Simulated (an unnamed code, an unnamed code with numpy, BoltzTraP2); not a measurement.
## SrCaTe2 (invented, alpha-NaFeO2 type): Seebeck coefficient, 300 K against p-type doping, fitted and tested on a withheld row

System: SrCaTe2 (invented, alpha-NaFeO2 type), 1 Ca, 1 Sr and 2 Te in the cell, space group R-3m. Cell as run: a = 7.802, b = 7.802, c = 7.802 Å, angles 33.5, 33.5, 33.5°, 4 atoms. From the study “SrCaTe2 (invented, alpha-NaFeO2 type): band edges, effective masses and transport”.

Method: DFT LDA, scalar-relativistic, plane waves, PAW (unnamed code). Settings shared by all rows: cutoff 420 eV. Semilocal functionals usually give gaps that are too small, and light masses that are too light along with them. Spin–orbit coupling is left out, which can shift and split bands of the heavier elements. The structure was built on a prototype and is not known to exist; its stability against other structures was not tested.

Boltzmann transport in rigid bands with a constant relaxation time, without phonon drag. Mean of the diagonal.

Results; the value marked ? is withheld:

| p-type doping (cm⁻³) | Seebeck coefficient, 300 K (μV/K) |
| --- | --- |
| 1.000e17 | ? |
| 1.000e18 | 492.9 |
| 3.000e18 | 399.5 |
| 1.000e19 | 299.8 |
| 3.000e19 | 213.6 |
| 1.000e20 | 128.8 |
| 3.000e20 | 69.7 |
| 1.000e21 | 34.7 |

Q: What Seebeck coefficient, 300 K should the row at p-type doping = 1.000e17 cm⁻³ hold? Fit a suitable law to the other rows.

**Law.** For a non-degenerate semiconductor the Seebeck coefficient moves by (k/e) ln 10 = 198 μV/K for each decade of carriers, a straight line in log10 n. Only rows with |S| over 200 μV/K (a picked bound, near the onset of degeneracy) and past any maximum of |S| are used. In symbols, S = c0 + c1 log10 n, with Seebeck coefficient, 300 K in μV/K.

**Fit.** Least squares on 4 rows: the means are 18.7385 for log10 n and 351.45 for the value; the sums about the means are Sxx = 1.22753 and Sxy = -232.335. So c1 = Sxy/Sxx = -189.27 and c0 = 351.45 − c1 × 18.7385 = 3898.09.

| p-type doping (cm⁻³) | log10 n | computed | fit | computed − fit |
| --- | --- | --- | --- | --- |
| 1.000e18 | 18 | 492.9 | 491.23 | 1.67 |
| 3.000e18 | 18.477 | 399.5 | 400.95 | -1.45 |
| 1.000e19 | 19 | 299.8 | 301.96 | -2.16 |
| 3.000e19 | 19.477 | 213.6 | 211.68 | 1.92 |

The slope is -189 μV/K a decade, 95 % of the non-degenerate 198.

**Prediction.** At p-type doping = 1.000e17 cm⁻³, log10 n = 17, so the law predicts 680.50 μV/K. The computed value is 690.7 μV/K, 10.20 above the prediction (1.5 % of it). The row lies beyond the fitted rows, so this is an extrapolation. The miss is 5.6 times the rms residual of the fit, 1.82.

So the prediction fails: the law follows the fitted rows but not this one.

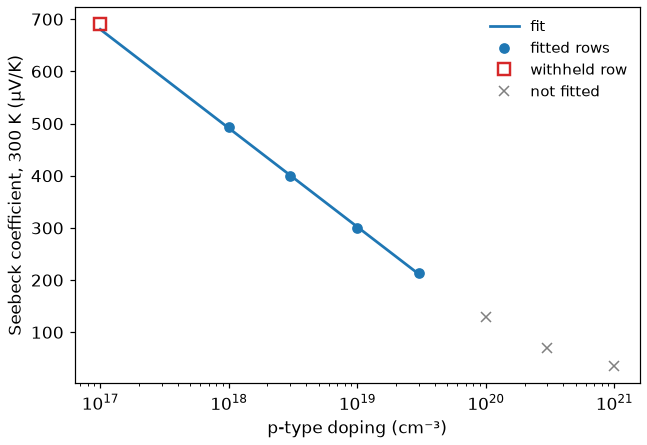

The rows, the fitted law and the withheld row.

Measured cost of this study's runs, whether or not they are used above (unnamed code, LDA, SrCaTe2, 4 atoms, cutoff 420 eV), all on 2 threads of Arm Neoverse V2, shared host:

| run | k-mesh | dense mesh | runs | wall time |
| --- | --- | --- | --- | --- |
| SCF | 6×6×6 | – | 1 | 3.4 s |
| cell relaxation | 9×9×9 | – | 3 | 22 to 58 s each |
| SCF, dense-mesh levels and bands, from a saved state | 9×9×9 | 18×18×18 | 1 | 49 s |
| SCF and states at listed k-points, from a saved state | 9×9×9 | – | 1 | 16 s |

[Hosts, paths, dates, database ids (printed as entryN), source tags and the programs' standing remarks are cut or masked in the printed files.]
